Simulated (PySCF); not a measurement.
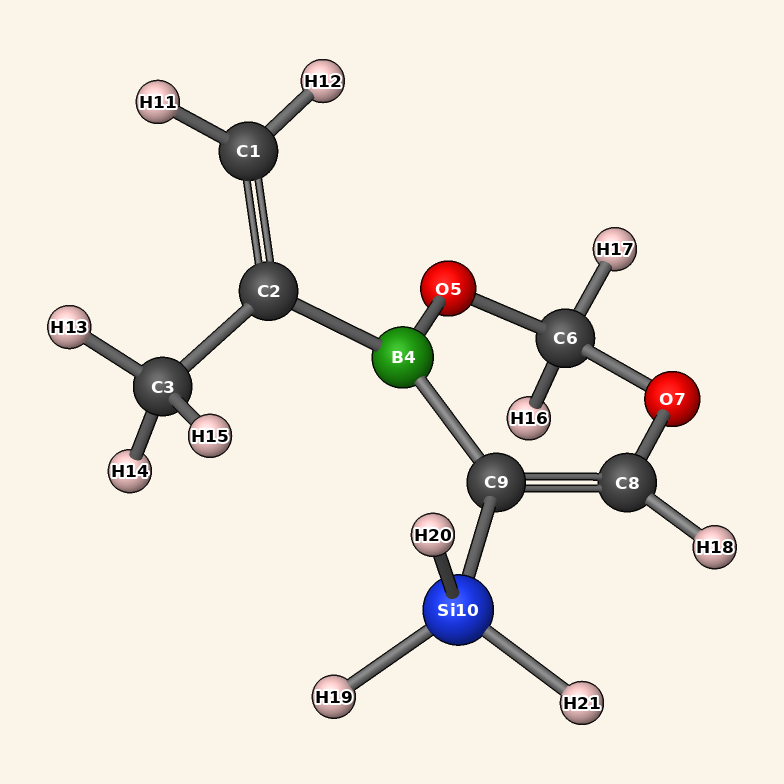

The questions are on isotropic NMR shieldings of the C atoms. Computed geometry: GFN2-xTB optimisation. No frequency run is at hand to confirm it as a minimum. Properties computed with GIAO PBE0/pcSseg-1 NMR shielding, non-relativistic, gas phase (PySCF 2.14.0).

Give the isotropic NMR shieldings of the C atoms atom by atom.

| atom | σ (ppm) |
| --- | --- |
| C1 | 52.6 |
| C2 | 32.9 |
| C3 | 159.8 |
| C6 | 96.4 |
| C8 | 13.2 |
| C9 | 83.0 |

The geometry is semi-empirical. Around B, Si such bond lengths and angles can be off by a tenth of an ångström or more and by several degrees, and values that hang on the shape move with them.

Time and hardware: the PBE0/pcSseg-1 NMR shielding run behind this (21 atoms in its input) needed 86 s of wall time on one thread of Arm Neoverse N1, with a peak memory of 1 GiB. The host was shared with other jobs.
